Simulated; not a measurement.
# HfS₂: zone-centre modes as displacements

A single layer of HfS₂ with a hexagonal cell, 2.9 Å from its lowest to its highest nuclei, with a = 3.652 Å in the plane. Drawn are three of the zone-centre modes. The arrows give direction and relative size of each atom's displacement. Modes computed with PBE by linear response (a plane-wave cutoff of 420 eV and 9 × 9 × 1 k-points).

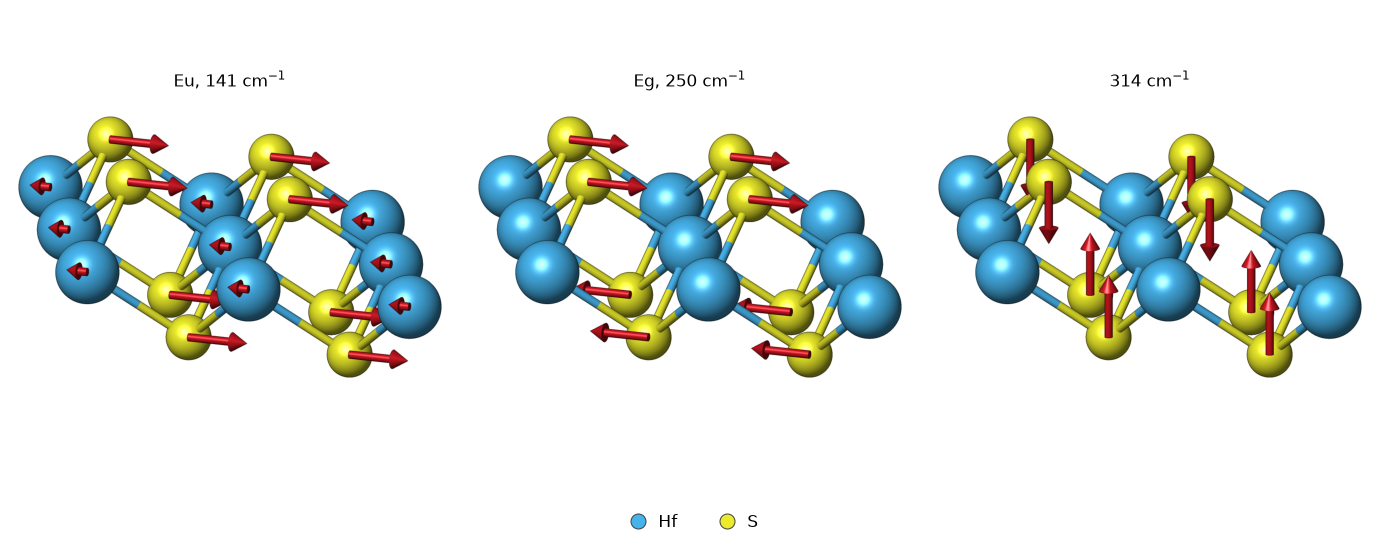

The Eu mode at 141 cm⁻¹ is twofold, so the motion can also point elsewhere; in it S has 74 % of the kinetic energy. The Eg mode at 250 cm⁻¹ is twofold, so the motion can also point elsewhere; in it only S atoms move. The mode at 314 cm⁻¹: only S atoms move.

Measured cost: 35 s on 4 threads of Arm Neoverse V2, shared host (DFPT phonons, PBE, HfS2, 3 atoms, k-mesh 9×9×1, cutoff 420 eV).
